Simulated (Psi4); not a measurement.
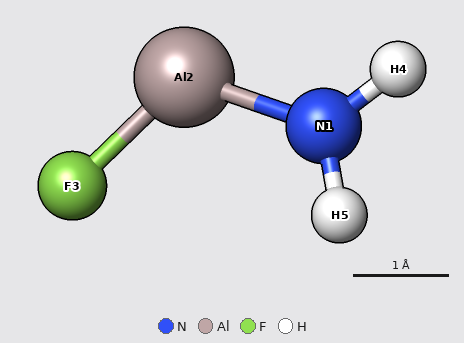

The input geometry (ball-and-stick view, seen at a tilt; atoms are numbered from 1 in the order of the input). Sticks mark near contacts.

# Run report: AlNH$_{2}$F (charge +1), single-point calculation (part 1 of 2)

AlNH$_{2}$F, charge +1, computed with OMP2/def2-TZVP, RHF (Psi4 1.11).

The geometry is that of the parent species in another charge or spin state. The geometry comes from this level: PBE0-D4/def2-TZVP.

## Input (job.in)
```
memory 1600 mb

molecule {
  1 1
  N     -0.72697764     0.94297334    -0.49850975
  Al     1.19430691    -0.53441455     1.79429496
  F      2.32190649    -3.37656264     1.11493841
  H     -1.51990672     2.66130130    -0.30745844
  H     -1.17484273     0.16742973    -2.18149984
  units au
  symmetry c1
}

set basis def2-TZVP
set reference rhf
set puream true
set e_convergence 1e-09
set d_convergence 1e-08
set scf_type pk
set num_frozen_docc 7

result, w = energy('omp2', return_wfn=True)
print_variables()
```

Run as:
```bash
psi4 job.in job.out -n 1
```

## Output
```
Psi4 1.11 release

   => Loading Basis Set <=

    Name: DEF2-TZVP
    Role: ORBITAL
    Keyword: BASIS

         ---------------------------------------------------------
                                   SCF
                              RHF Reference
                        1 Threads,   1525 MiB Core
         ---------------------------------------------------------

  ==> Geometry <==

    Molecular point group: c1
    Full point group: C1

    Geometry (in Bohr), charge = 1, multiplicity = 1:

       Center              X                  Y                   Z               Mass
    ------------   -----------------  -----------------  -----------------  -----------------
         N           -1.750241529454     1.951273001567    -1.467978752178    14.003074004430
         AL           0.171043020546     0.473885111567     0.824825957822    26.981538530000
         F            1.298642600546    -2.368262978433     0.145469407822    18.998403162730
         H           -2.543170609454     3.669600961567    -1.276927442178     1.007825032230
         H           -2.198106619454     1.175729391567    -3.150968842178     1.007825032230

  Running in c1 symmetry.

  Rotational constants: A =      1.23294  B =      0.21518  C =      0.18320 [cm^-1]
  Rotational constants: A =  36962.74360  B =   6450.85620  C =   5492.31911 [MHz]
  Nuclear repulsion =   91.986394517979079

  Charge       = 1
  Multiplicity = 1
  Electrons    = 30
  Nalpha       = 15
  Nbeta        = 15

  ==> Algorithm <==

  SCF Algorithm Type is PK.
  DIIS enabled.
  MOM disabled.
  Fractional occupation disabled.
  Guess Type is SAD.
  Energy threshold   = 1.00e-09
  Density threshold  = 1.00e-08
  Integral threshold = 1.00e-12

  ==> Primary Basis <==

  Basis Set: DEF2-TZVP
    Blend: DEF2-TZVP
    Number of shells: 43
    Number of basis functions: 111
    Number of Cartesian functions: 126
    Spherical Harmonics?: true
    Max angular momentum: 3

  ==> Integral Setup <==

  Using in-core PK algorithm.
   Calculation information:
      Number of atoms:                   5
      Number of AO shells:              43
      Number of primitives:             79
      Number of atomic orbitals:       126
      Number of basis functions:       111

      Integral cutoff                 1.00e-12
      Number of threads:                 1

  Performing in-core PK
  Using 38644872 doubles for integral storage.
  We computed 397107 shell quartets total.
  Whereas there are 447931 unique shell quartets.

  ==> DiskJK: Disk-Based J/K Matrices <==

    J tasked:                  Yes
    K tasked:                  Yes
    wK tasked:                  No
    Memory [MiB]:             1144
    Schwarz Cutoff:          1E-12

  Minimum eigenvalue in the overlap matrix is 4.6908117234E-03.
  Reciprocal condition number of the overlap matrix is 7.6063878001E-04.
    Using symmetric orthogonalization.

  ==> Pre-Iterations <==

  SCF Guess: Superposition of Atomic Densities via on-the-fly atomic UHF (no occupation information).

   -------------------------
    Irrep   Nso     Nmo
   -------------------------
     A        111     111
   -------------------------
    Total     111     111
   -------------------------

  ==> Iterations <==

                        Total Energy        Delta E     RMS |[F,P]|

   @RHF iter SAD:  -396.00418181857759   -3.96004e+02   0.00000e+00
   @RHF iter   1:  -396.66354384151833   -6.59362e-01   5.61849e-03 DIIS/ADIIS
   @RHF iter   2:  -396.76210248471256   -9.85586e-02   3.90011e-03 DIIS/ADIIS
   @RHF iter   3:  -396.82548908608362   -6.33866e-02   3.00969e-04 DIIS/ADIIS
   @RHF iter   4:  -396.82647440937910   -9.85323e-04   9.44077e-05 DIIS
   @RHF iter   5:  -396.82656074250315   -8.63331e-05   4.05836e-05 DIIS
   @RHF iter   6:  -396.82657237781785   -1.16353e-05   1.06304e-05 DIIS
   @RHF iter   7:  -396.82657367451571   -1.29670e-06   2.62011e-06 DIIS
   @RHF iter   8:  -396.82657380796337   -1.33448e-07   7.10468e-07 DIIS
   @RHF iter   9:  -396.82657381832360   -1.03602e-08   1.96835e-07 DIIS
   @RHF iter  10:  -396.82657381911332   -7.89726e-10   4.58581e-08 DIIS
   @RHF iter  11:  -396.82657381916158   -4.82601e-11   1.16202e-08 DIIS
   @RHF iter  12:  -396.82657381916454   -2.95586e-12   2.58024e-09 DIIS
  Energy and wave function converged.

  ==> Post-Iterations <==

    Orbital Energies [Eh]
    ---------------------

    Doubly Occupied:

       1A    -58.831136     2A    -26.483213     3A    -15.767187
       4A     -5.236100     5A     -3.552292     6A     -3.551405
       7A     -3.548995     8A     -1.758259     9A     -1.334719
      10A     -0.896977    11A     -0.866342    12A     -0.841779
      13A     -0.838782    14A     -0.799266    15A     -0.631910

    Virtual:

      16A     -0.289450    17A     -0.143419    18A     -0.085453
      19A     -0.062960    20A      0.007186    21A      0.027127
      22A      0.052838    23A      0.078352    24A      0.101197
      25A      0.105713    26A      0.111690    27A      0.125389
      28A      0.143693    29A      0.261760    30A      0.327101
      31A      0.345112    32A      0.373769    33A      0.484754
      34A      0.487387    35A      0.497765    36A      0.521721
      37A      0.568466    38A      0.601543    39A      0.626017
      40A      0.635772    41A      0.648127    42A      0.684659
      43A      0.695123    44A      0.703631    45A      0.745605
      46A      0.756449    47A      0.771196    48A      0.798334
      49A      0.947343    50A      0.973762    51A      1.072669
      52A      1.085201    53A      1.117812    54A      1.327592
      55A      1.430599    56A      1.458538    57A      1.601259
      58A      1.787748    59A      1.863365    60A      1.913772
      61A      1.967333    62A      2.000642    63A      2.056693
      64A      2.086891    65A      2.174503    66A      2.200043
      67A      2.382293    68A      2.403000    69A      2.468768
      70A      2.487575    71A      2.550313    72A      2.645964
      73A      2.712308    74A      2.773357    75A      2.954599
      76A      3.259797    77A      3.399973    78A      3.538842
      79A      3.615154    80A      3.897145    81A      4.106193
      82A      4.177894    83A      4.295378    84A      4.441888
      85A      4.461230    86A      4.585932    87A      4.829599
      88A      4.991128    89A      4.998520    90A      5.214149
      91A      5.232830    92A      5.522098    93A      5.900727
      94A      7.186782    95A      7.191457    96A      7.198561
      97A      7.201918    98A      7.203451    99A      7.205588
     100A      7.208994   101A      7.704995   102A      8.726347
     103A      8.742817   104A      8.915972   105A      8.954783
     106A      9.063318   107A      9.541005   108A      9.754981
     109A     10.127131   110A     32.774706   111A     58.367441

    Final Occupation by Irrep:
              A
    DOCC [    15 ]
    NA   [    15 ]
    NB   [    15 ]

  @RHF Final Energy:  -396.82657381916454

   => Energetics <=

    Nuclear Repulsion Energy =             91.9863945179790790
    One-Electron Energy =                -727.7492095102390977
    Two-Electron Energy =                 238.9362411730954818
    Total Energy =                       -396.8265738191645369

Computation Completed

Properties will be evaluated at   0.000000,   0.000000,   0.000000 [a0]

Properties computed using the SCF density matrix

 Multipole Moments:

 ------------------------------------------------------------------------------------
     Multipole            Electronic (a.u.)      Nuclear  (a.u.)        Total (a.u.)
 ------------------------------------------------------------------------------------

 L = 1.  Multiply by 2.5417464519 to convert [e a0] to [Debye]
 Dipole X            :          2.8757160           -3.0816253           -0.2059093
 Dipole Y            :         -1.4937729            3.3503810            1.8566081
 Dipole Z            :          4.1674008           -2.6717854            1.4956154
 Magnitude           :                                                    2.3929600

 ------------------------------------------------------------------------------------

	total time  =          2 seconds =       0.03 minutes
  Constructing Basis Sets for DFOCC...

   => Loading Basis Set <=

    Name: (DEF2-TZVP AUX)
    Role: JKFIT
    Keyword: DF_BASIS_SCF

   => Loading Basis Set <=

    Name: (DEF2-TZVP AUX)
    Role: RIFIT
    Keyword: DF_BASIS_CC

  Module DFOCC Options:
  ----------------------------------------------------------------------------
  ACTIVE                        => (empty)
  BASIS_RELATIVISTIC            => (empty)
  BENCH                         => (empty)
  CC_DIIS_MAX_VECS              => (empty)
  CC_DIIS_MIN_VECS              => (empty)
  CC_LAMBDA                     => (empty)
  CC_MAXITER                    => (empty)
  CC_TYPE                       => (empty)
  CHOLESKY                      => FALSE           !
  CHOLESKY_TOLERANCE            => (empty)
  CI_TYPE                       => (empty)
  COMPUT_S2                     => (empty)
  CUBEPROP_BASIS_FUNCTIONS      => (empty)
  CUBEPROP_FILEPATH             => (empty)
  CUBEPROP_ISOCONTOUR_THRESHOLD => (empty)
  CUBEPROP_ORBITALS             => (empty)
  CUBEPROP_TASKS                => (empty)
  CUBIC_BASIS_TOLERANCE         => (empty)
  CUBIC_BLOCK_MAX_POINTS        => (empty)
  CUBIC_GRID_OVERAGE            => (empty)
  CUBIC_GRID_SPACING            => (empty)
  CUTOFF                        => (empty)
  DDX                           => (empty)
  DEBUG                         => (empty)
  DERTYPE                       => (empty)
  DF_BASIS_CC                   => (empty)
  DIE_IF_NOT_CONVERGED          => (empty)
  DKH_ORDER                     => (empty)
  DOCC                          => (empty)
  DO_DIIS                       => (empty)
  DO_LEVEL_SHIFT                => (empty)
  DO_SCS                        => FALSE           !
  DO_SOS                        => FALSE           !
  E3_SCALE                      => (empty)
  EKT_IP                        => (empty)
  EXTERNAL_POTENTIAL_SYMMETRY   => (empty)
  E_CONVERGENCE                 => 1e-09           !
  FREEZE_CORE                   => (empty)
  FREEZE_CORE_POLICY            => (empty)
  FROZEN_DOCC                   => (empty)
  FROZEN_UOCC                   => (empty)
  HESS_TYPE                     => (empty)
  INTEGRAL_CUTOFF               => (empty)
  INTEGRAL_PACKAGE              => (empty)
  LEVEL_SHIFT                   => (empty)
  LINEQ_SOLVER                  => (empty)
  LITERAL_CFOUR                 => (empty)
  LS_THC_BASIS_TOLERANCE        => (empty)
  LS_THC_DF                     => (empty)
  LS_THC_PRUNING_SCHEME         => (empty)
  LS_THC_RADIAL_POINTS          => (empty)
  LS_THC_SPHERICAL_POINTS       => (empty)
  LS_THC_S_EPSILON              => (empty)
  LS_THC_WEIGHTS_TOLERANCE      => (empty)
  MAT_NUM_COLUMN_PRINT          => (empty)
  MAX_MOGRAD_CONVERGENCE        => (empty)
  MAX_RADIAL_MOMENT             => (empty)
  MBIS_D_CONVERGENCE            => (empty)
  MBIS_MAXITER                  => (empty)
  MBIS_PRUNING_SCHEME           => (empty)
  MBIS_RADIAL_POINTS            => (empty)
  MBIS_SPHERICAL_POINTS         => (empty)
  MOLDEN_WITH_VIRTUAL           => (empty)
  MOLDEN_WRITE                  => (empty)
  MO_DIIS_NUM_VECS              => (empty)
  MO_MAXITER                    => (empty)
  MO_STEP_MAX                   => (empty)
  MP2_AMP_TYPE                  => (empty)
  MP2_OS_SCALE                  => (empty)
  MP2_SOS_SCALE                 => (empty)
  MP2_SOS_SCALE2                => (empty)
  MP2_SS_SCALE                  => (empty)
  MP2_TYPE                      => (empty)
  MP_TYPE                       => (empty)
  NAT_ORBS                      => FALSE           !
```

The Psi4 run behind this (5 atoms in its input) took 17 s (wall time) on one thread of Intel Xeon 6975P-C (Granite Rapids). The host was shared with other jobs.
